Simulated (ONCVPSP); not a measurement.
# Run report: Ce, pseudopotential generation

- system: cerium (Ce, Z = 58), core [Kr] 4d10, reference valence 4f1 5s2 5p6 5d1 (an ion of charge +2), valence charge 12.
- method: ONCV potential, PBE, scalar-relativistic, made with ONCVPSP 4.0.1

The input:
```
# ATOM AND REFERENCE CONFIGURATION
# atsym  z   nc   nv     iexc    psfile
  Ce 58.00    9    4        4      upf
#
#   n    l    f
    1    0    2.00
    2    0    2.00
    2    1    6.00
    3    0    2.00
    3    1    6.00
    3    2   10.00
    4    0    2.00
    4    1    6.00
    4    2   10.00
    4    3    1.00
    5    0    2.00
    5    1    6.00
    5    2    1.00
#
# PSEUDOPOTENTIAL AND OPTIMIZATION
# lmax
    3
#
#   l,   rc,      ep,       ncon, nbas, qcut
    0    1.80    0.00    3    8    3.70
    1    1.90    0.00    4    7    3.90
    2    3.20    0.00    4    8    5.70
    3    1.05    0.00    4    9   17.10
#
# LOCAL POTENTIAL
# lloc, lpopt,  rc(5),   dvloc0
    4    5    0.75    3.00
#
# VANDERBILT-KLEINMAN-BYLANDER PROJECTORs
# l, nproj, debl
    0    2    3.30
    1    2    1.00
    2    2    2.10
    3    3    1.70
#
# MODEL CORE CHARGE
# icmod, fcfact, rcfact
    1    0.20    0.00
#
# LOG DERIVATIVE ANALYSIS
# epsh1, epsh2, depsh
   -3.00    5.00    0.02
#
# OUTPUT GRID
# rlmax, drl
    6.00    0.01
#
# TEST CONFIGURATIONS
# ncnf
    4
# nvcnf
#   n    l    f
    5
    4    3    1.00
    5    0    2.00
    5    1    6.00
    5    2    1.00
    6    0    2.00
#
    5
    4    3    1.00
    5    0    2.00
    5    1    6.00
    5    2    1.00
    6    0    1.00
#
    4
    4    3    1.00
    5    0    2.00
    5    1    6.00
    5    2    0.00
#
    4
    4    3    1.00
    5    0    2.00
    5    1    6.00
    5    2    2.00
#
```

Launched with:
```bash
oncvpsp.x < Ce.dat > Ce.out
```

Output (extracts):
```
ONCVPSP  (Optimized Norm-Conservinng Vanderbilt PSeudopotential)
scalar-relativistic version 4.0.1

#   n    l    f        energy (Ha)
    1    0    2.00    -1.4804175E+03
    2    0    2.00    -2.3743340E+02
    2    1    6.00    -2.1268646E+02
    3    0    2.00    -5.1499123E+01
    3    1    6.00    -4.3629852E+01
    3    2   10.00    -3.2455480E+01
    4    0    2.00    -1.0797875E+01
    4    1    6.00    -8.2292709E+00
    4    2   10.00    -4.5328825E+00
    4    3    1.00    -6.6805954E-01
    5    0    2.00    -1.9614158E+00
    5    1    6.00    -1.3205866E+00
    5    2    1.00    -5.4588356E-01

Reference configufation results
  iterations    21
  all-electron total energy (Ha)   -8.85982612D+03

Begin loop to  construct optimized pseudo wave functions
and semi-local pseudopoentials for all angular momenta

   Wellstate for l =  0  n =  7
     eigenvalue =   1.3386
     asymptotic potential =   1.8386
     half-point radius =  3.0982

Calculating optimized projector #   1

 for l=   0

    Fraction of norm inside rc  0.744610
    Optimizing pswf for qcut=   3.69 a_B^-1,  ecut=   6.82 Ha
    Residual kinetic energy error=  7.53D-03 Ha

    Energy error per electron        Cutoff
         Ha          eV             Ha
         0.01000     0.27211        6.40
         0.00100     0.02721       50.35
         0.00010     0.00272       83.43

Calculating optimized projector #   2

 for l=   0

    Fraction of norm inside rc  0.056251
    Optimizing pswf for qcut=   3.69 a_B^-1,  ecut=   6.82 Ha
    Residual kinetic energy error=  2.13D-02 Ha

    Energy error per electron        Cutoff
         Ha          eV             Ha
         0.01000     0.27211        7.86
         0.00100     0.02721       28.12
         0.00010     0.00272       72.59
         0.00001     0.00027      100.23

WARNING wellstate: negative energy specified for n= 6 l=  1
WARNING scattering state with energy  0.25000000
WARNING will be used for the first projector

   Wellstate for l =  1  n =  7
     eigenvalue =   0.2500
     asymptotic potential =   0.7500
     half-point radius =  5.8311

Calculating optimized projector #   1

 for l=   1

    Fraction of norm inside rc  0.645189
    Optimizing pswf for qcut=   3.89 a_B^-1,  ecut=   7.58 Ha
    Residual kinetic energy error=  7.62D-03 Ha

    Energy error per electron        Cutoff
         Ha          eV             Ha
         0.01000     0.27211        6.30
         0.00100     0.02721       32.20
         0.00010     0.00272       40.83
         0.00001     0.00027       54.58

Calculating optimized projector #   2

 for l=   1

    Fraction of norm inside rc  0.058111
    Optimizing pswf for qcut=   3.89 a_B^-1,  ecut=   7.58 Ha
    Residual kinetic energy error=  3.09D-03 Ha

    Energy error per electron        Cutoff
         Ha          eV             Ha
         0.01000     0.27211        3.91
         0.00100     0.02721       10.37
         0.00010     0.00272       25.50
         0.00001     0.00027       40.83

   Wellstate for l =  2  n =  8
     eigenvalue =   1.5541
     asymptotic potential =   2.0541
     half-point radius =  5.6293

Calculating optimized projector #   1

 for l=   2

    Fraction of norm inside rc  0.779684
    Optimizing pswf for qcut=   5.70 a_B^-1,  ecut=  16.25 Ha
    Residual kinetic energy error=  2.33D-09 Ha

    Energy error per electron        Cutoff
         Ha          eV             Ha
         0.01000     0.27211        4.93
         0.00100     0.02721        6.91
         0.00010     0.00272        8.78
         0.00001     0.00027       10.51

Calculating optimized projector #   2

 for l=   2

    Fraction of norm inside rc  0.186297
    Optimizing pswf for qcut=   5.70 a_B^-1,  ecut=  16.25 Ha
    Residual kinetic energy error=  4.24D-09 Ha

    Energy error per electron        Cutoff
         Ha          eV             Ha
         0.01000     0.27211        6.13
         0.00100     0.02721        8.05
         0.00010     0.00272        9.24
         0.00001     0.00027       10.35

   Wellstate for l =  3  n =  5
     eigenvalue =   1.0319
     asymptotic potential =   1.5319
     half-point radius =  2.3058

   Wellstate for l =  3  n =  6
     eigenvalue =   2.7319
     asymptotic potential =   3.2319
     half-point radius =  2.6074

Calculating optimized projector #   1

 for l=   3

    Fraction of norm inside rc  0.577530
    Optimizing pswf for qcut=  17.11 a_B^-1,  ecut= 146.32 Ha
    Residual kinetic energy error=  9.21D-07 Ha

    Energy error per electron        Cutoff
         Ha          eV             Ha
         0.01000     0.27211       96.87
         0.00100     0.02721      113.58
         0.00010     0.00272      126.09
         0.00001     0.00027      136.19

Calculating optimized projector #   2

 for l=   3

    Fraction of norm inside rc  0.106363
    Optimizing pswf for qcut=  17.11 a_B^-1,  ecut= 146.32 Ha
    Residual kinetic energy error=  8.54D-07 Ha

    Energy error per electron        Cutoff
         Ha          eV             Ha
         0.01000     0.27211       91.18
         0.00100     0.02721      110.04
         0.00010     0.00272      124.55
         0.00001     0.00027      136.10

Calculating optimized projector #   3

 for l=   3

    Fraction of norm inside rc  0.048146
    Optimizing pswf for qcut=  17.11 a_B^-1,  ecut= 146.32 Ha
    Residual kinetic energy error=  1.69D-06 Ha

    Energy error per electron        Cutoff
         Ha          eV             Ha
         0.01000     0.27211       90.83
         0.00100     0.02721      111.17
         0.00010     0.00272      126.65
         0.00001     0.00027      138.16

Construct Vanderbilt / Kleinmman-Bylander projectors

B matrix Hermiticity error, ll=   0
   1   2   -3.1302E-04

  Orthonormal projector coefficients  2.3191E+01  3.1761E+00

B matrix Hermiticity error, ll=   1
   1   2   -1.1498E-04

  Orthonormal projector coefficients  1.4219E+01  1.5771E+00

B matrix Hermiticity error, ll=   2
   1   2    8.1136E-05

  Orthonormal projector coefficients  7.2282E+00  4.0429E-01

B matrix Hermiticity error, ll=   3
   1   2    3.3921E-04
   1   3   -4.8552E-04
   2   3    1.2988E-04

  Orthonormal projector coefficients -2.3106E+01 -1.0160E+01 -2.1015E+00

Model core correction analysis
  based on d2Exc/dn_idn_j

d2excae - all-electron derivatives

   -1.880693D-02   -1.408643D-02   -1.094552D-02   -5.366407D-03
   -1.409060D-02   -2.632047D-02   -2.306486D-02   -1.176790D-02
   -1.095144D-02   -2.305584D-02   -2.309540D-02   -1.587973D-02
   -5.310376D-03   -1.164585D-02   -1.560170D-02   -1.903675D-02

d2excps - pseudofunction derivatives with no core correction

   -9.018504D-02   -3.496227D-02   -2.017499D-02   -7.345115D-03
   -3.498378D-02   -3.038203D-02   -2.523642D-02   -1.276133D-02
   -2.019205D-02   -2.522773D-02   -2.449563D-02   -1.639358D-02
   -7.291482D-03   -1.263942D-02   -1.611557D-02   -1.896493D-02

rms 2nd derivative error    1.964683E-02

Polynomial model core charge

d2excps - pseudofunction derivatives with core correction

   -3.201582D-02   -1.744277D-02   -1.246959D-02   -5.785450D-03
   -1.744720D-02   -2.303984D-02   -2.154464D-02   -1.203122D-02
   -1.247559D-02   -2.153552D-02   -2.266667D-02   -1.611907D-02
   -5.729473D-03   -1.190918D-02   -1.584109D-02   -1.896701D-02

rms 2nd derivative error    3.689771E-03

Pseudoatom total energy  -38.399183

Diagnostic tests using Vanderbilt-Kleinman-Bylander pseudopotentials
  1 or more projectors used as specified by nproj input data

   l    rcore       rmatch      e in        delta e   norm test  slope test

   0   1.8038754   1.8586449  -1.9614158   0.0002096   1.0001449   1.0003464
   0   1.8038754   1.8586449   1.3385842   0.0002495   1.0002410   1.0002410

   1   1.9036555   1.9614546  -1.3205866  -0.0000053   1.0000871   1.0001035
   1   1.9036555   1.9614546   0.2500000   0.0000021   1.0002588   1.0002588

   2   3.2034111   3.3006736  -0.5458836  -0.0000004   1.0000141   1.0000187
   2   3.2034111   3.3006736   1.5541164   0.0000066   1.0000053   1.0000053

   3   1.0529028   1.0848712  -0.6680595  -0.0000047   1.0002150   0.9999733
   3   1.0529028   1.0848712   1.0319405  -0.0000997   1.0004631   1.0004631
   3   1.0529028   1.0848712   2.7319405   0.0000046   1.0005505   1.0005505

 Testing for bound ghosts
   n   l    E NL Schr. Eq   E Basis Diag.   E Cutoff

       0                      -14.187118     80.71  WARNING - GHOST(-)
   1   0       -1.961206       -1.961252     80.71

       1                       -6.055971     61.31  WARNING - GHOST(-)
   2   1       -1.320592       -1.320476     61.31

   3   2       -0.545884       -0.545861     33.63

   4   3       -0.668064       -0.650582    550.41

 Testing for highly-localized positive-energy ghosts
       l    <radius>/rc     E Basis Diag.   E Cutoff

       0        0.959585        4.354186     80.71  WARNING - GHOST(+)

       2        0.570491        1.102759     33.63  WARNING - GHOST(+)

Test configuration 0

   n   l     f        eae           eps        diff
   1   0  2.0000-1480.41747061
   2   0  2.0000 -237.43339831
   2   1  6.0000 -212.68646148
   3   0  2.0000  -51.49912321
   3   1  6.0000  -43.62985240
   3   2 10.0000  -32.45548012
   4   0  2.0000  -10.79787533
   4   1  6.0000   -8.22927087
   4   2 10.0000   -4.53288251
   4   3  1.0000   -0.66805954   -0.66806422   -4.68D-06
   5   0  2.0000   -1.96141576   -1.96120619    2.10D-04
   5   1  6.0000   -1.32058656   -1.32059181   -5.25D-06
   5   2  1.0000   -0.54588356   -0.54588399   -4.24D-07

    Total energies and differences
      AE_ref= -8.85982612D+03  AE_tst= -8.85982612D+03  dif=  0.00D+00
      PS_ref= -3.83991834D+01  PS_tst= -3.83991834D+01  dif= -9.24D-14
      PSP excitation error=  9.24D-14

Test configuration 1

   n   l     f        eae           eps        diff
   1   0  2.0000-1479.94110866
   2   0  2.0000 -236.95921040
   2   1  6.0000 -212.21215917
   3   0  2.0000  -51.02550606
   3   1  6.0000  -43.15622483
   3   2 10.0000  -31.98186178
   4   0  2.0000  -10.32482030
   4   1  6.0000   -7.75631720
   4   2 10.0000   -4.06023881
   4   3  1.0000   -0.19776557   -0.19469456    3.07D-03
   5   0  2.0000   -1.49165757   -1.49037609    1.28D-03
   5   1  6.0000   -0.85351103   -0.85334862    1.62D-04
   5   2  1.0000   -0.11241853   -0.11258567   -1.67D-04
   6   0  2.0000   -0.13761889   -0.13761486    4.03D-06

    Total energies and differences
      AE_ref= -8.85982612D+03  AE_tst= -8.86045642D+03  dif= -6.30D-01
      PS_ref= -3.83991834D+01  PS_tst= -3.90298063D+01  dif= -6.31D-01
      PSP excitation error=  3.22D-04

Test configuration 2

   n   l     f        eae           eps        diff
   1   0  2.0000-1480.16007880
   2   0  2.0000 -237.17727305
   2   1  6.0000 -212.43027002
   3   0  2.0000  -51.24341272
   3   1  6.0000  -43.37413539
   3   2 10.0000  -32.19975493
   4   0  2.0000  -10.54259113
   4   1  6.0000   -7.97405561
   4   2 10.0000   -4.27786647
   4   3  1.0000   -0.41470364   -0.41282000    1.88D-03
   5   0  2.0000   -1.70862914   -1.70775213    8.77D-04
   5   1  6.0000   -1.06993806   -1.06982687    1.11D-04
   5   2  1.0000   -0.31469321   -0.31479587   -1.03D-04
   6   0  1.0000   -0.31201117   -0.31209599   -8.48D-05

    Total energies and differences
      AE_ref= -8.85982612D+03  AE_tst= -8.86023334D+03  dif= -4.07D-01
      PS_ref= -3.83991834D+01  PS_tst= -3.88066445D+01  dif= -4.07D-01
      PSP excitation error=  2.44D-04

Test configuration 3

   n   l     f        eae           eps        diff
   1   0  2.0000-1480.81149717
   2   0  2.0000 -237.83077466
   2   1  6.0000 -213.08373478
   3   0  2.0000  -51.89343533
   3   1  6.0000  -44.02418306
   3   2 10.0000  -32.85042818
   4   0  2.0000  -11.18922491
   4   1  6.0000   -8.62048481
   4   2 10.0000   -4.92396187
   4   3  1.0000   -1.05268605   -1.04876727    3.92D-03
   5   0  2.0000   -2.33978250   -2.33881496    9.68D-04
   5   1  6.0000   -1.68760204   -1.68778055   -1.79D-04

    Total energies and differences
      AE_ref= -8.85982612D+03  AE_tst= -8.85912132D+03  dif=  7.05D-01
      PS_ref= -3.83991834D+01  PS_tst= -3.76940387D+01  dif=  7.05D-01
      PSP excitation error= -3.49D-04

Test configuration 4

   n   l     f        eae           eps        diff
   1   0  2.0000-1480.08436800
   2   0  2.0000 -237.09808496
   2   1  6.0000 -212.35123081
   3   0  2.0000  -51.16548469
   3   1  6.0000  -43.29620299
   3   2 10.0000  -32.12147679
   4   0  2.0000  -10.46524643
   4   1  6.0000   -7.89661251
   4   2 10.0000   -4.20005853
   4   3  1.0000   -0.33882355   -0.34138070   -2.56D-03
   5   0  2.0000   -1.63337136   -1.63400890   -6.38D-04
   5   1  6.0000   -1.00005917   -1.00017157   -1.12D-04
   5   2  2.0000   -0.26491577   -0.26473396    1.82D-04

    Total energies and differences
      AE_ref= -8.85982612D+03  AE_tst= -8.86022718D+03  dif= -4.01D-01
      PS_ref= -3.83991834D+01  PS_tst= -3.88001156D+01  dif= -4.01D-01
      PSP excitation error= -1.32D-04
```

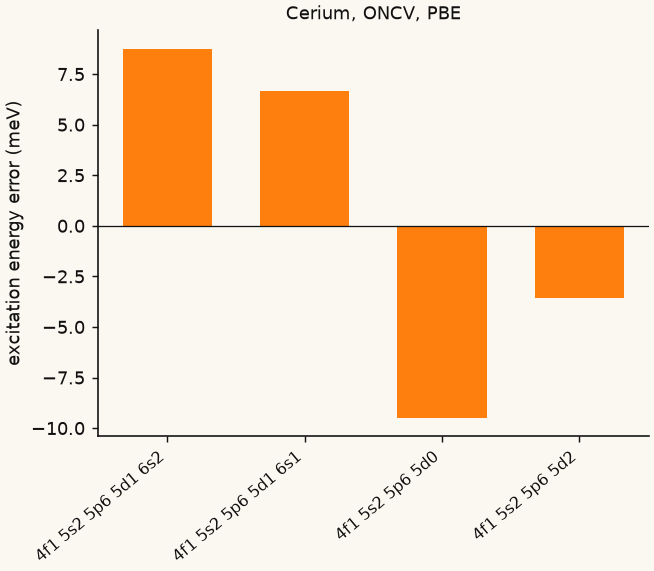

**Figure 1.** Errors, all-electron minus pseudo, of the energies of valence configurations relative to the unpolarised reference 4f1 5s2 5p6 5d1.

- Worst configuration: 4f1 5s2 5p6 5d0 (charge +3): the error is -9.5 meV on an all-electron energy of +19.18 eV relative to the reference, or 0.05 %.
- Configurations within 10 meV and within 50 meV: 4 and 4 of 4. The potential isn't sound: its ghost test gives GHOST(-) flagged for s at -386.1 eV, p at -164.8 eV; GHOST(+) flagged for s at 118.5 eV, d at 30.0 eV.

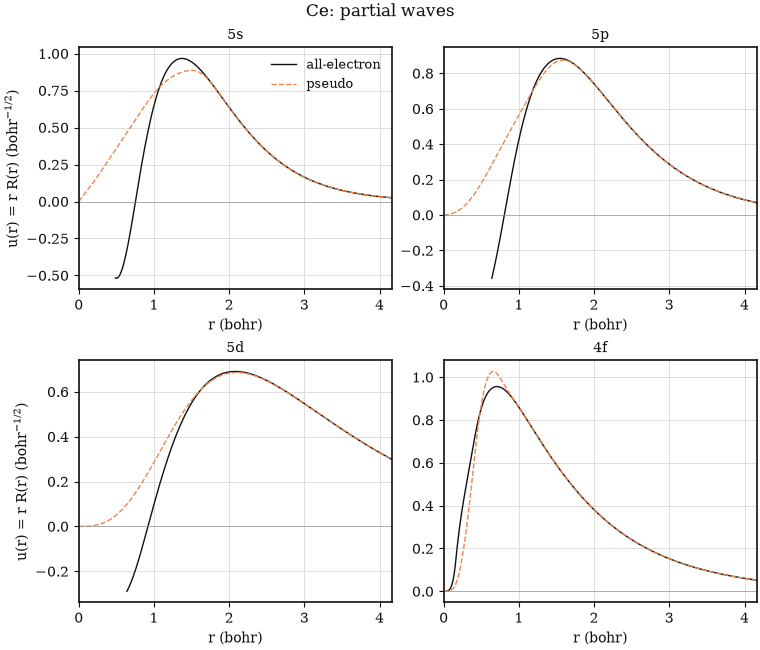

**Figure 2.** All-electron valence functions (solid) with their pseudo partners (dashed). The innermost oscillations of some all-electron curves aren't drawn. Reference configuration 4f1 5s2 5p6 5d1.

- Matching radii: 5s at 1.80 bohr; 5p at 1.90 bohr; 5d at 3.20 bohr; 4f at 1.05 bohr. The curves merge smoothly, so the plot gives these only roughly.
- Nodes of the pseudo-waves: 5s has no node; 5p has no node; 5d has no node; 4f has no node.
- Cutoffs needed: 114 Ha (loose) and 126 Ha (tight), as the cutoffs at which the residual kinetic energy of the hardest occupied pseudo-wave falls to 1 and 0.1 mHa per electron.

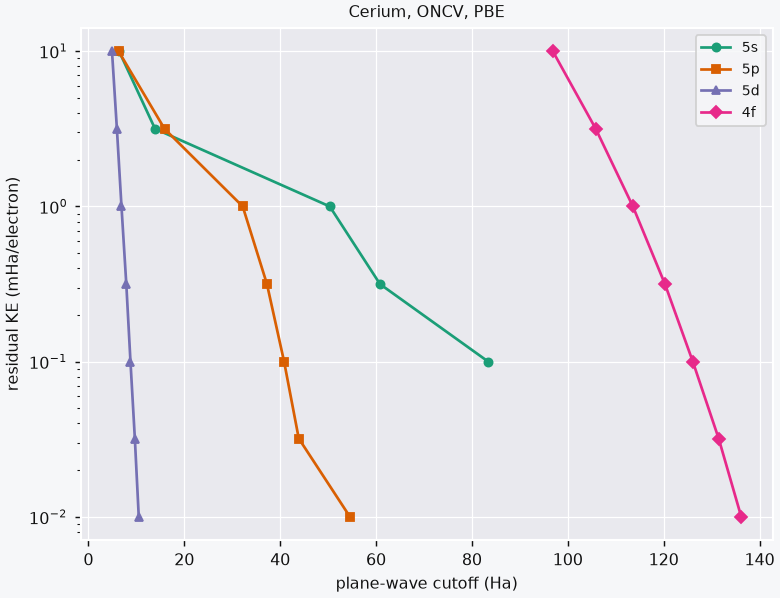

**Figure 3.** Residual kinetic energy of the pseudo-waves (the first of each channel, and further valence shells) beyond the plane-wave cutoff, as the generator prints it.

- Cutoffs for 1 mHa per electron: 4f: 114 Ha; 5s: 50 Ha; 5p: 32 Ha; 5d: 6.9 Ha.
- Cutoffs for the occupied states: 114 Ha for 1 mHa and 126 Ha for 0.1 mHa per electron. The first is set by 4f.
- Hardest wave at 1 mHa per electron: 4f, with rc = 1.05 bohr and qcut = 17.1 1/bohr. The optimisation minimises, but can't always remove, the kinetic energy above qcut²/2 = 146.2 Ha, and a larger rc would as a rule soften the wave at some cost in transferability.

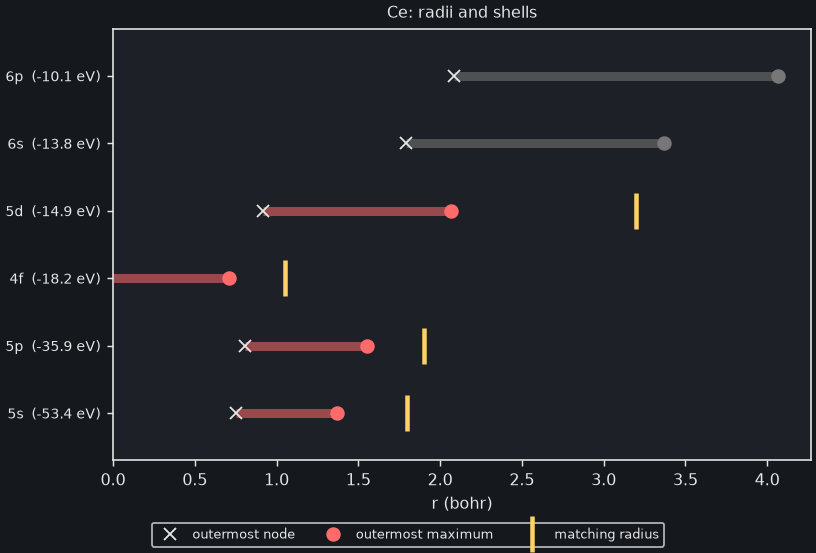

**Figure 4.** Outer shells of the all-electron reference atom: each bar runs from the outermost node (or the nucleus) to the outermost maximum of u(r); the tick is the radius chosen for the pseudo-wave. Shells without a tick have no pseudo-wave of their own. Levels, nodes and maxima are from ld1.x, scalar-relativistic.

- Radii against the shells: 5s: 1.80 bohr, outside the maximum; 5p: 1.90 bohr, outside the maximum; 4f: 1.05 bohr, outside the maximum; 5d: 3.20 bohr, outside the maximum.

Summary:

- outcome: generated, with a ghost state
- cutoffs needed: 114 Ha and 126 Ha (the cutoffs at which the residual kinetic energy of the hardest occupied pseudo-wave falls to 1 and 0.1 mHa per electron)
- ghost test: GHOST(-) flagged for s at -386.1 eV, p at -164.8 eV; GHOST(+) flagged for s at 118.5 eV, d at 30.0 eV
- largest excitation error: -9.5 meV (all-electron minus pseudo) for 4f1 5s2 5p6 5d0, out of 4 test configurations
- rms error of d²Exc/dni dnj: 19.65 mHa without and 3.69 mHa with the model core
- range over which the phases arctan(r R′/R) at the test radius agree within 0.05 rad (a looser test near the poles than one of phase shifts): s: up to about 2.5 Ha; p: up to about 3.1 Ha; d: up to about 1.1 Ha; f: over the whole range computed
- hardware: 1 CPU thread, shared host
- wall time: 5.3 s

Remarks:

The potential has a bound ghost state, so it can't be used as it stands. Warnings of the program, in the generation or the tests: wellstate: negative energy specified for n= 6 l= 1.
